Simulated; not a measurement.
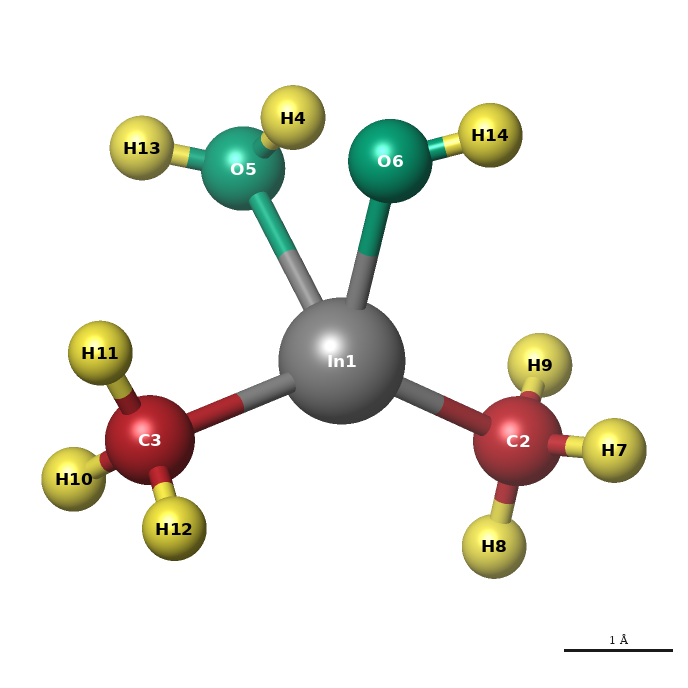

Numbered structure. The geometry was computed by an optimisation with PBE0-D4/def2-TZVP.

Q: What is the geometry at O6?

A: O6 has 2 neighbours (In1 at 2.08, H14 at 0.96 Å); the arrangement is bent.

Q: Describe the coordination of atom 2.

A: C2 has 4 neighbours (In1 at 2.14, H7 at 1.09, H8 at 1.09, H9 at 1.09 Å); the arrangement is tetrahedral.

Q: Describe the coordination of atom 3.

A: C3 has 4 neighbours (In1 at 2.14, H10 at 1.09, H11 at 1.09, H12 at 1.09 Å); the arrangement is tetrahedral.

Q: What is the geometry at O5?

A: O5 has 3 neighbours (In1 at 2.40, H4 at 1.00, H13 at 0.96 Å); the arrangement is trigonal pyramidal.

Run time: the PBE0-D4/def2-TZVP relaxation behind this took 16 s of wall time on one NVIDIA H100 GPU, with 4 threads of AMD EPYC 7R13. Shared host and GPU; development build.
